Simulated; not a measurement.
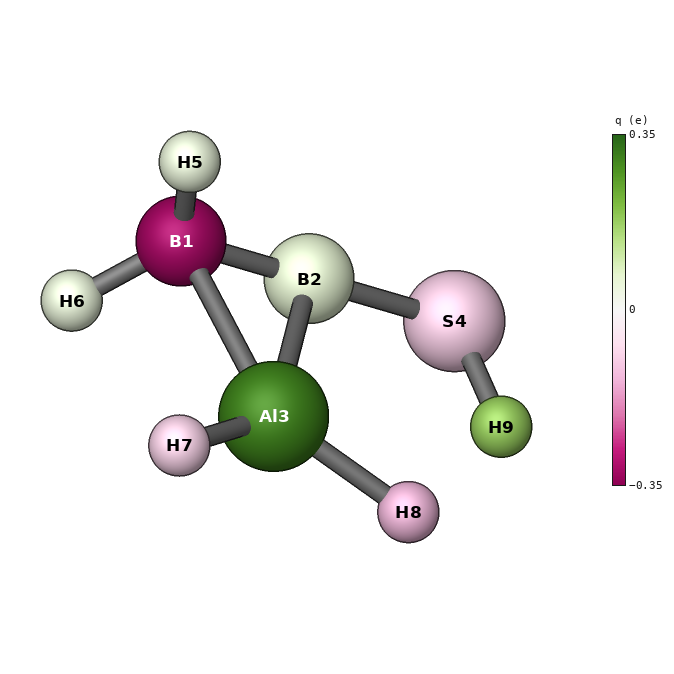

Atoms are coloured by their Mulliken charges. The computed structure is the end point of a PBE0-D4/def2-TZVP optimisation. No frequency run is at hand to confirm it as a minimum. Method: RKS PBE0-D4/def2-TZVP.

### Which atom carries the highest charge (most positive or least negative)?

Al3 (0.30 e).

### And the lowest?

B1 (−0.32 e).

List the Mulliken charges.

```json
{"atom": "B1", "value (e)": "−0.32"}
{"atom": "B2", "value (e)": "0.06"}
{"atom": "Al3", "value (e)": "0.30"}
{"atom": "S4", "value (e)": "−0.10"}
{"atom": "H5", "value (e)": "0.05"}
{"atom": "H6", "value (e)": "0.05"}
{"atom": "H7", "value (e)": "−0.09"}
{"atom": "H8", "value (e)": "−0.13"}
{"atom": "H9", "value (e)": "0.18"}
```

Mulliken values depend strongly on the basis set and can even reverse the polarity of a bond.

The PBE0-D4/def2-TZVP relaxation behind this (9 atoms in its input) needed 98 s (wall time) on 2 threads of Arm Neoverse V1. The host was shared, so the time is rough. The program was a development build.
